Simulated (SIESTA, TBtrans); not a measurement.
# Green-function transport: 7 layers of LiF(001) between ordered CoFe, Fe at both faces (100) leads (relaxed at zero bias, lead layers held), part 4 of 5

A study of how the conductance of 7 layers of LiF(001) between ordered CoFe, Fe at both faces (100) leads (relaxed at zero bias, lead layers held) changes with the level of theory. The current runs along the third cell vector; the first and last atoms are layers of the leads.

SIESTA 5.4.2 and TBtrans 5.4.2; PBE, numerical atomic orbitals (DZP), PseudoDojo norm-conserving files converted to PSML; other levels are named step by step (the session's first sound run).

So far. Step 3 (Bulk run of the lead): SIESTA lists orbital radii in bohr. The longest on the lead's atoms, 6.58 bohr, is 3.48 Å, so two such orbitals overlap up to 6.96 Å; the nearest atoms of layers two apart are 10.20 Å apart. The projectors of the pseudopotentials let the Hamiltonian reach a little farther than the overlap. Step 4 (The junction at zero bias, case PBE, DZP, periodic): This run is periodic; the leads' self-energies come in only at the next step.

### Step 5. T(E) at 0 V, case PBE, DZP, periodic

This step: PBE, numerical atomic orbitals (DZP), PseudoDojo norm-conserving files converted to PSML; Hamiltonian of the periodic cell between leads' self-energies (TBtrans 5.4.2).

With the Hamiltonian fixed, the transmission follows on an energy grid along the real axis; no further self-consistency is needed.

The input, TBT.fdf:

```
TS.Voltage 0 eV
TBT.HS DEV.TSHS
%block TBT.k
  18 0 0 0.0
  0 18 0 0.0
  0 0 1 0.0
%endblock TBT.k
%block TBT.Contour.line
  from -1.02 eV to 1.02 eV
  delta 0.04 eV
  method mid-rule
%endblock TBT.Contour.line
TBT.T.Bulk true
TBT.DOS.Gf true
TBT.T.Eig 0
TBT.Elecs.Eta 0.0001 eV
%include DEV.fdf
```

The run is started by

```bash
OMP_NUM_THREADS=1 mpirun -n 4 tbtrans TBT.fdf > periodic.tbt0.out
```

Log:

```text
[set-up: chosen lines alone; mixer, timer, moment and ruler lines and repeats of a warning are left out throughout]
                           *  WELCOME TO TBtrans  *
reinit: Reading from file TBT.fdf
reinit: System Label: DEV
tbt: Number of transport k-points = 164
tbt: Electronic temperature (reference)             =  300.0000 K
tbt: No applied bias
tbt:           >> Electrodes <<
tbt: >> Left
tbt:   Chemical shift                               =    0.000000 eV
tbt:   Electronic temperature                       =  300.000000 K
tbt:   Electrode self-energy imaginary Eta          =  0.1000E-03 eV
tbt: >> Right
tbt:   Chemical shift                               =    0.000000 eV
tbt:   Electronic temperature                       =  300.000000 K
tbt:   Electrode self-energy imaginary Eta          =  0.1000E-03 eV
ts:              >> TBtrans contour <<
 Left principal cell is perfect!
 Right principal cell is perfect!
Region (19): [A]-device
  [ 7 -- 25 ]
  [ 1 -- 6 ]
  [ 26 -- 31 ]
  [ 22 -- 25 ]
Region (4): [TRI] device region
tbt: [memory] sum of electrode and sparse: 11.808 MB
tbt: Estimated file size of DEV.TBT_UP.nc: 14.656 MB
[...]
Currents (ensure entire Fermi function window):
Left -> Right, V [V] / I [A]:  0.00000     V /  0.00000     A
Left -> Right, V [V] / P [W]:  0.00000     V /  0.00000     W
[...]
tbt: Estimated file size of DEV.TBT_DN.nc: 14.656 MB
[...]
Currents (ensure entire Fermi function window):
Left -> Right, V [V] / I [A]:  0.00000     V /  0.00000     A
Left -> Right, V [V] / P [W]:  0.00000     V /  0.00000     W
```

Elapsed: 10 min, on 4 MPI ranks of Arm Neoverse V2, shared host; peak memory 0.31 GiB.

This step gave:

```yaml
transmission_of_spin_up: 1.09e-7
transmission_of_spin_down: 1.66e-6
open_channels_spin_up: 1.157
open_channels_spin_down: 0.7736
conductance: 1.07e-6 G₀
conductance_per_area: 1.02e9 S/m²
```

Each spin. The transmission by energy, zero at the Fermi level:

| energy (eV) | up | down |
| --- | --- | --- |
| -1.000 | 1.0e-8 | 2.6e-7 |
| -0.800 | 1.2e-8 | 5.6e-8 |
| -0.680 | 4.1e-6 | 3.7e-8 |
| -0.600 | 4.0e-8 | 1.4e-8 |
| -0.400 | 7.6e-8 | 1.4e-8 |
| -0.200 | 8.0e-8 | 9.8e-8 |
| 0.000 | 1.1e-7 | 1.7e-6 |
| 0.080 | 1.3e-6 | 3.2e-6 |
| 0.120 | 1.2e-7 | 8.5e-6 |
| 0.200 | 1.3e-7 | 3.3e-6 |
| 0.400 | 1.5e-7 | 2.1e-6 |
| 0.600 | 1.6e-7 | 5.9e-6 |
| 0.720 | 1.6e-7 | 9.6e-6 |
| 0.800 | 1.7e-7 | 1.5e-6 |
| 1.000 | 1.8e-7 | 9.2e-7 |

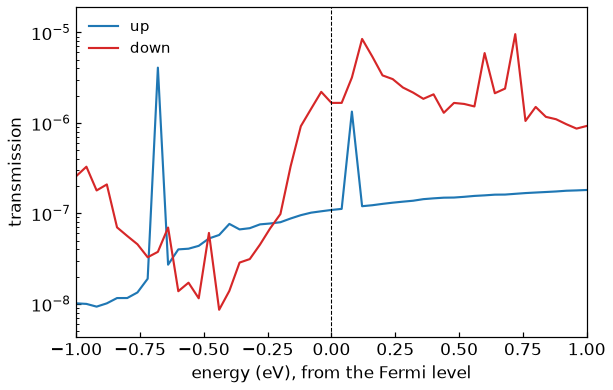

Transmission against energy.

At the mean Fermi level; k in fractions of b1, b2. Transmission by k, spin up, the first 40 of 164 rows:

| k1 | k2 | weight | t |
| --- | --- | --- | --- |
| -0.4444 | 0 | 0.006173 | 1.31e-7 |
| -0.3889 | 0 | 0.006173 | 3.40e-9 |
| -0.3333 | 0 | 0.006173 | 8.35e-8 |
| -0.2778 | 0 | 0.006173 | 2.86e-7 |
| -0.2222 | 0 | 0.006173 | 6.36e-7 |
| -0.1667 | 0 | 0.006173 | 2.81e-7 |
| -0.1111 | 0 | 0.006173 | 1.25e-7 |
| -0.05556 | 0 | 0.006173 | 5.34e-7 |
| 0 | 0 | 0.003086 | 5.45e-7 |
| 0.5 | 0 | 0.003086 | 3.85e-16 |
| -0.4444 | 0.05556 | 0.006173 | 7.88e-8 |
| -0.3889 | 0.05556 | 0.006173 | 7.60e-9 |
| -0.3333 | 0.05556 | 0.006173 | 7.84e-8 |
| -0.2778 | 0.05556 | 0.006173 | 2.32e-7 |
| -0.2222 | 0.05556 | 0.006173 | 5.95e-7 |
| -0.1667 | 0.05556 | 0.006173 | 5.00e-7 |
| -0.1111 | 0.05556 | 0.006173 | 1.23e-8 |
| -0.05556 | 0.05556 | 0.006173 | 4.06e-7 |
| 0 | 0.05556 | 0.006173 | 5.34e-7 |
| 0.05556 | 0.05556 | 0.006173 | 4.06e-7 |
| 0.1111 | 0.05556 | 0.006173 | 1.23e-8 |
| 0.1667 | 0.05556 | 0.006173 | 5.00e-7 |
| 0.2222 | 0.05556 | 0.006173 | 5.95e-7 |
| 0.2778 | 0.05556 | 0.006173 | 2.32e-7 |
| 0.3333 | 0.05556 | 0.006173 | 7.84e-8 |
| 0.3889 | 0.05556 | 0.006173 | 7.60e-9 |
| 0.4444 | 0.05556 | 0.006173 | 7.88e-8 |
| 0.5 | 0.05556 | 0.006173 | 2.49e-7 |
| -0.4444 | 0.1111 | 0.006173 | 1.45e-8 |
| -0.3889 | 0.1111 | 0.006173 | 3.88e-9 |
| -0.3333 | 0.1111 | 0.006173 | 2.31e-8 |
| -0.2778 | 0.1111 | 0.006173 | 1.38e-8 |
| -0.2222 | 0.1111 | 0.006173 | 3.12e-7 |
| -0.1667 | 0.1111 | 0.006173 | 7.25e-7 |
| -0.1111 | 0.1111 | 0.006173 | 3.34e-7 |
| -0.05556 | 0.1111 | 0.006173 | 1.23e-8 |
| 0 | 0.1111 | 0.006173 | 1.25e-7 |
| 0.05556 | 0.1111 | 0.006173 | 1.23e-8 |
| 0.1111 | 0.1111 | 0.006173 | 3.34e-7 |
| 0.1667 | 0.1111 | 0.006173 | 7.25e-7 |

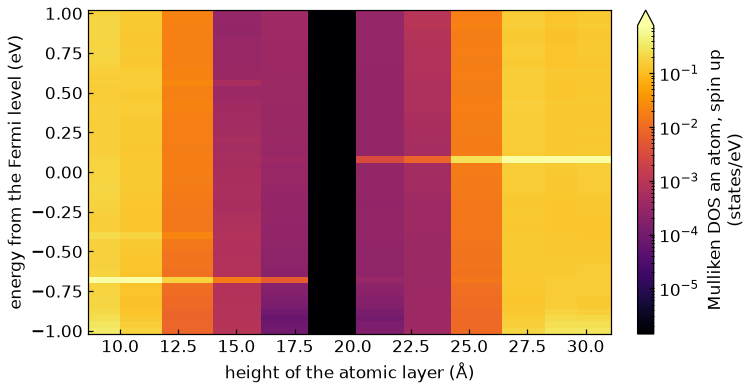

Mulliken DOS an atom, spin up over height of the atomic layer and energy from the Fermi level.

At the mean Fermi level; k in fractions of b1, b2. Transmission by k, spin down, the first 40 of 164 rows:

| k1 | k2 | weight | t |
| --- | --- | --- | --- |
| -0.4444 | 0 | 0.006173 | 4.58e-7 |
| -0.3889 | 0 | 0.006173 | 2.94e-6 |
| -0.3333 | 0 | 0.006173 | 1.57e-6 |
| -0.2778 | 0 | 0.006173 | 4.49e-12 |
| -0.2222 | 0 | 0.006173 | 1.87e-11 |
| -0.1667 | 0 | 0.006173 | 2.64e-5 |
| -0.1111 | 0 | 0.006173 | 1.08e-5 |
| -0.05556 | 0 | 0.006173 | 3.42e-7 |
| 0 | 0 | 0.003086 | 9.44e-13 |
| 0.5 | 0 | 0.003086 | 2.58e-6 |
| -0.4444 | 0.05556 | 0.006173 | 3.01e-7 |
| -0.3889 | 0.05556 | 0.006173 | 2.98e-6 |
| -0.3333 | 0.05556 | 0.006173 | 6.44e-7 |
| -0.2778 | 0.05556 | 0.006173 | 1.30e-12 |
| -0.2222 | 0.05556 | 0.006173 | 3.41e-12 |
| -0.1667 | 0.05556 | 0.006173 | 3.03e-5 |
| -0.1111 | 0.05556 | 0.006173 | 4.22e-6 |
| -0.05556 | 0.05556 | 0.006173 | 1.14e-11 |
| 0 | 0.05556 | 0.006173 | 3.42e-7 |
| 0.05556 | 0.05556 | 0.006173 | 1.14e-11 |
| 0.1111 | 0.05556 | 0.006173 | 4.22e-6 |
| 0.1667 | 0.05556 | 0.006173 | 3.03e-5 |
| 0.2222 | 0.05556 | 0.006173 | 3.41e-12 |
| 0.2778 | 0.05556 | 0.006173 | 1.30e-12 |
| 0.3333 | 0.05556 | 0.006173 | 6.44e-7 |
| 0.3889 | 0.05556 | 0.006173 | 2.98e-6 |
| 0.4444 | 0.05556 | 0.006173 | 3.01e-7 |
| 0.5 | 0.05556 | 0.006173 | 1.80e-6 |
| -0.4444 | 0.1111 | 0.006173 | 4.44e-8 |
| -0.3889 | 0.1111 | 0.006173 | 1.59e-6 |
| -0.3333 | 0.1111 | 0.006173 | 3.74e-6 |
| -0.2778 | 0.1111 | 0.006173 | 7.19e-13 |
| -0.2222 | 0.1111 | 0.006173 | 3.66e-12 |
| -0.1667 | 0.1111 | 0.006173 | 3.75e-7 |
| -0.1111 | 0.1111 | 0.006173 | 9.34e-12 |
| -0.05556 | 0.1111 | 0.006173 | 4.22e-6 |
| 0 | 0.1111 | 0.006173 | 1.08e-5 |
| 0.05556 | 0.1111 | 0.006173 | 4.22e-6 |
| 0.1111 | 0.1111 | 0.006173 | 9.34e-12 |
| 0.1667 | 0.1111 | 0.006173 | 3.75e-7 |

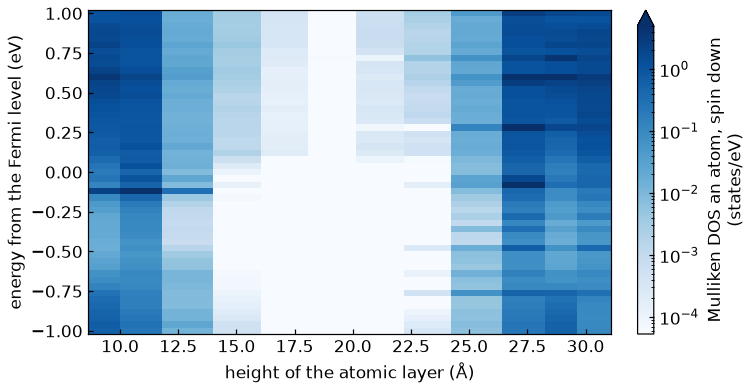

Mulliken DOS an atom, spin down over height of the atomic layer and energy from the Fermi level.

Each spin. Table of open channels of the lead by energy, zero at the Fermi level:

| energy (eV) | up | down |
| --- | --- | --- |
| -1.000 | 1.20 | 0.986 |
| -0.800 | 0.928 | 0.875 |
| -0.600 | 0.978 | 0.210 |
| -0.400 | 1.03 | 0.222 |
| -0.200 | 1.07 | 0.336 |
| 0.000 | 1.16 | 0.774 |
| 0.200 | 1.14 | 1.83 |
| 0.400 | 1.24 | 2.44 |
| 0.600 | 1.23 | 2.44 |
| 0.800 | 1.23 | 2.32 |
| 1.000 | 1.23 | 1.66 |

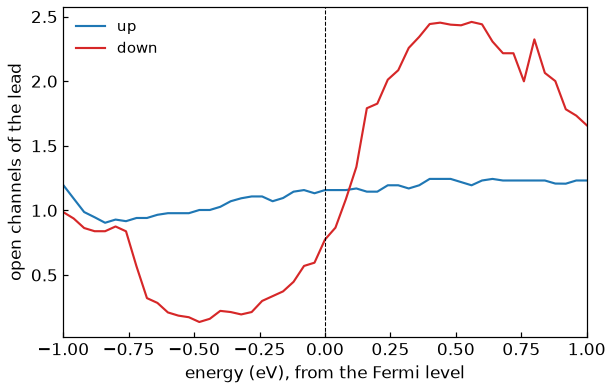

Open channels of the lead against energy.

The density of states has structure finer than the step of the table below, so its rows give means over 0.1 eV, whole bins alone (the curve runs from -1 to 1 eV). Peaks (eV: height): up -0.68: 2.41, 0.08: 4.52; down -0.12: 57.0, 0.60: 35.6.

Each spin; device region. The density of states by energy, zero at the Fermi level; means over each step; values in states/eV:

| energy (eV) | up | down |
| --- | --- | --- |
| -0.9 | 0.956 | 1.54 |
| -0.8 | 0.791 | 1.31 |
| -0.7 | 1.36 | 0.717 |
| -0.6 | 0.872 | 0.355 |
| -0.5 | 0.783 | 0.615 |
| -0.4 | 0.821 | 0.397 |
| -0.3 | 0.757 | 0.518 |
| -0.2 | 0.786 | 3.54 |
| -0.1 | 0.836 | 23.0 |
| 0.0 | 1.04 | 2.73 |
| 0.1 | 2.11 | 3.26 |
| 0.2 | 0.811 | 4.81 |
| 0.3 | 0.816 | 7.41 |
| 0.4 | 0.832 | 6.15 |
| 0.5 | 0.806 | 8.07 |
| 0.6 | 0.823 | 19.6 |
| 0.7 | 0.815 | 8.27 |
| 0.8 | 0.820 | 7.89 |
| 0.9 | 0.835 | 7.45 |

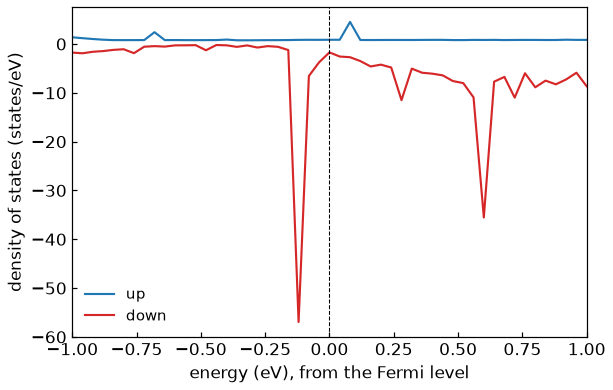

Density of states, plotted against energy. Down spins are drawn negative.

The conductance is 1.1e-6 G0. That is a thermal mean; T at the Fermi level itself gives 8.8e-7 G0, and T(E) is not smooth near it. By hand: With G0 = 2e²/h = 77.48 µS, G = 1.1e-6 × 77.48 µS = 8.3e-5 µS, a resistance of 12.0 GΩ a cell. Per area that is a resistance of 981 Ω µm². The largest transmission for spin up lies at k = (-0.17, 0.11), 7.3e-7. The largest transmission for spin down lies at k = (-0.17, 0.06), 3.0e-5.

### Step 6. Self-consistent junction, 0 V, case basis SZP

This step: PBE, numerical atomic orbitals (SZP), PseudoDojo norm-conserving files converted to PSML; periodic run of the junction (SIESTA 5.4.2).

Changed here: basis SZP. A smaller basis is cheaper as a rule and a larger one more complete; the conductance shows what that is worth. The electrode was run again at this level first.

The input, DEV.fdf:

```
SystemLabel DEV
NumberOfAtoms 31
NumberOfSpecies 4
%block ChemicalSpeciesLabel
  1 27 Co
  2 26 Fe
  3 9 F
  4 3 Li
%endblock ChemicalSpeciesLabel
LatticeConstant 1.0 Ang
%block LatticeVectors
  2.857000 0.000000 0.000000
  0.000000 2.857000 0.000000
  0.000000 0.000000 39.656000
%endblock LatticeVectors
AtomicCoordinatesFormat Ang
%block AtomicCoordinatesAndAtomicSpecies
  0.000000 0.000000 0.714250 1
  1.428500 1.428500 2.142750 2
  0.000000 0.000000 3.571250 1
  1.428500 1.428500 4.999750 2
  0.000000 0.000000 6.428250 1
  1.428500 1.428500 7.856750 2
  0.000000 0.000000 9.305925 1
  1.428500 1.428500 10.656162 2
  1.428500 1.428500 12.989526 3
  0.000000 0.000000 12.946276 4
  0.000000 0.000000 15.014522 3
  1.428500 1.428500 15.018826 4
  1.428500 1.428500 17.063892 3
  0.000000 0.000000 17.064147 4
  0.000000 0.000000 19.113675 3
  1.428500 1.428500 19.113815 4
  1.428500 1.428500 21.163498 3
  0.000000 0.000000 21.163318 4
  0.000000 0.000000 23.212998 3
  1.428500 1.428500 23.208775 4
  1.428500 1.428500 25.237654 3
  0.000000 0.000000 25.281246 4
  1.428500 1.428500 27.571041 2
  0.000000 0.000000 28.922960 1
  1.428500 1.428500 30.382548 2
  0.000000 0.000000 31.799250 1
  1.428500 1.428500 33.227750 2
  0.000000 0.000000 34.656250 1
  1.428500 1.428500 36.084750 2
  0.000000 0.000000 37.513250 1
  1.428500 1.428500 38.941750 2
%endblock AtomicCoordinatesAndAtomicSpecies
%block DM.InitSpin
  1 1.80
  2 2.60
  3 1.80
  4 2.60
  5 1.80
  6 2.60
  7 1.80
  8 2.60
  23 2.60
  24 1.80
  25 2.60
  26 1.80
  27 2.60
  28 1.80
  29 2.60
  30 1.80
  31 2.60
%endblock DM.InitSpin
XC.Functional GGA
XC.Authors PBE
PAO.BasisSize SZP
PAO.EnergyShift 0.01 Ry
PAO.SplitNorm 0.15
Mesh.Cutoff 300 Ry
ElectronicTemperature 300 K
Spin polarized
MaxSCFIterations 200
SCF.MustConverge true
SCF.DM.Tolerance 0.0001
SCF.H.Tolerance 0.001 eV
SCF.Mixer.Method Pulay
SCF.Mixer.Weight 0.05
SCF.Mixer.History 10
WriteMullikenPop 1
PAO.Polarization.NonPerturbative true
%block kgrid.MonkhorstPack
  10 0 0 0.0
  0 10 0 0.0
  0 0 2 0.0
%endblock kgrid.MonkhorstPack
%block TS.Elecs
  Left
  Right
%endblock TS.Elecs
%block TS.Elec.Left
  HS ELEC.TSHS
  DM-init bulk
  chemical-potential Left
  semi-inf-direction -A3
  electrode-position 1
  bulk true
  Eta 0.0001 eV
  Out-of-core false
  tbt.Out-of-core false
%endblock TS.Elec.Left
%block TS.Elec.Right
  HS ELEC.TSHS
  DM-init bulk
  chemical-potential Right
  semi-inf-direction +A3
  electrode-position end -1
  bulk true
  Eta 0.0001 eV
  Out-of-core false
  tbt.Out-of-core false
%endblock TS.Elec.Right
%block TS.ChemPots
  Left
  Right
%endblock TS.ChemPots
%block TS.ChemPot.Left
  mu V/2
  contour.eq
    begin
      C-Left
      T-Left
    end
%endblock TS.ChemPot.Left
%block TS.Contour.C-Left
  part circle
  from -120.0 eV + V/2 to -10 kT + V/2
  points 40
  method g-legendre
%endblock TS.Contour.C-Left
%block TS.Contour.T-Left
  part tail
  from prev to inf
  points 10
  method g-fermi
%endblock TS.Contour.T-Left
%block TS.ChemPot.Right
  mu -V/2
  contour.eq
    begin
      C-Right
      T-Right
    end
%endblock TS.ChemPot.Right
%block TS.Contour.C-Right
  part circle
  from -120.0 eV - V/2 to -10 kT - V/2
  points 40
  method g-legendre
%endblock TS.Contour.C-Right
%block TS.Contour.T-Right
  part tail
  from prev to inf
  points 10
  method g-fermi
%endblock TS.Contour.T-Right
TS.Elecs.Neglect.Principal true
TS.Contours.Eq.Pole 2.5 eV
%block TS.Contours.nEq
  neq
%endblock TS.Contours.nEq
%block TS.Contour.nEq.neq
  part line
  from -|V|/2 - 5 kT to |V|/2 + 5 kT
  delta 0.02 eV
  method mid-rule
%endblock TS.Contour.nEq.neq
Diag.ParallelOverK true
SaveElectrostaticPotential true
DM.UseSaveDM true
SolutionMethod diagon
TS.HS.Save true
```

The run is started by

```bash
OMP_NUM_THREADS=1 mpirun -n 4 siesta DEV.fdf > szp.scf0.out
```

Log:

```text
[...]
initatomlists: Number of atoms, orbitals, and projectors:     31   319   453
siesta: k-grid: Number of k-points = 116
Attempting to read DM from file... Failed...
InitMesh: MESH = 30 x 30 x 432 = 388800
[...]
iscf     Eharris(eV)        E_KS(eV)     FreeEng(eV)     dDmax    Ef(eV) dHmax(eV)
[...]
scf:   35   -70071.079177   -70071.079166   -70071.103435  0.000052 -4.517444  0.002145
   scf:   36   -70071.079195   -70071.079181   -70071.103435  0.000080 -4.517403  0.002326
   scf:   37   -70071.079186   -70071.079184   -70071.103436  0.000040 -4.517379  0.001957
   scf:   38   -70071.079204   -70071.079194   -70071.103436  0.000055 -4.517298  0.000620
[...]
SCF Convergence by DM+H criterion
max |DM_out - DM_in|         :     0.0000553930
max |H_out - H_in|      (eV) :     0.0006204035
SCF cycle converged after 38 iterations
siesta:         Total =  -70071.079194
siesta:         Fermi =      -4.517298
Job completed
```

Run time: 6.4 min. Hardware: 4 MPI ranks; peak memory 1.2 GiB.

This step gave:

| Property | Result |
| --- | --- |
| free energy | -70071.1034 eV |
| Fermi energy | -4.517 eV |
| orbitals | 319 |

Mulliken moment by element, in μB:

| element | atoms | mean | spread (r.m.s.) | least | largest |
| --- | --- | --- | --- | --- | --- |
| Co | 8 | 1.77 | 0.01 | 1.75 | 1.78 |
| Fe | 9 | 3.00 | 0.10 | 2.94 | 3.19 |
| F | 7 | 0.01 | 0.01 | 0.00 | 0.03 |
| Li | 7 | -0.01 | 0.01 | -0.03 | 0.01 |

The atoms farthest from the mean of their element:

| atom | x, y, z (Å) | Mulliken moment (μB) |
| --- | --- | --- |
| Fe23 | 1.43, 1.43, 27.57 | 3.19 |
| Fe8 | 1.43, 1.43, 10.66 | 3.19 |
| Fe25 | 1.43, 1.43, 30.38 | 2.94 |
| Fe6 | 1.43, 1.43, 7.86 | 2.94 |
| Fe31 | 1.43, 1.43, 38.94 | 2.94 |
| Fe29 | 1.43, 1.43, 36.08 | 2.95 |
| Fe2 | 1.43, 1.43, 2.14 | 2.95 |
| Fe27 | 1.43, 1.43, 33.23 | 2.95 |

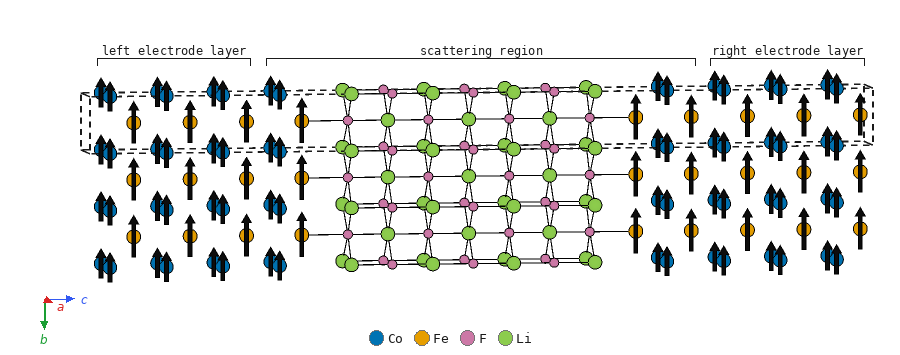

Mulliken moment as arrows, the longest 3.19 μB. Up and down stand for the sign. Arrows give size and sign along the axis of quantisation, drawn up and down the page. 1×3×1 cells are drawn. Some periodic images of atoms are drawn too.

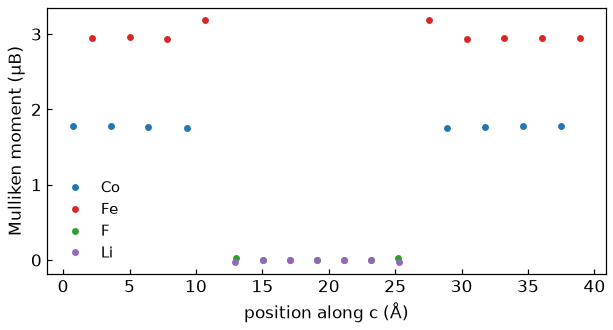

Mulliken moment along the cell.

The largest force on an atom between the electrode layers is 0.35 eV/Å.

[end of part 4 of 5]

[Logs are printed without paths, hosts, clocks, repeated set-up lines and the standing remarks that a program may print on its own settings, such as how far it seeks lower states.]

[Hosts, paths, dates, database ids (printed as entryN), source tags and the programs' standing remarks are cut or masked in the printed files.]

[The hand estimate by Mott's formula is printed only where it lies within 25 % of the full integral.]
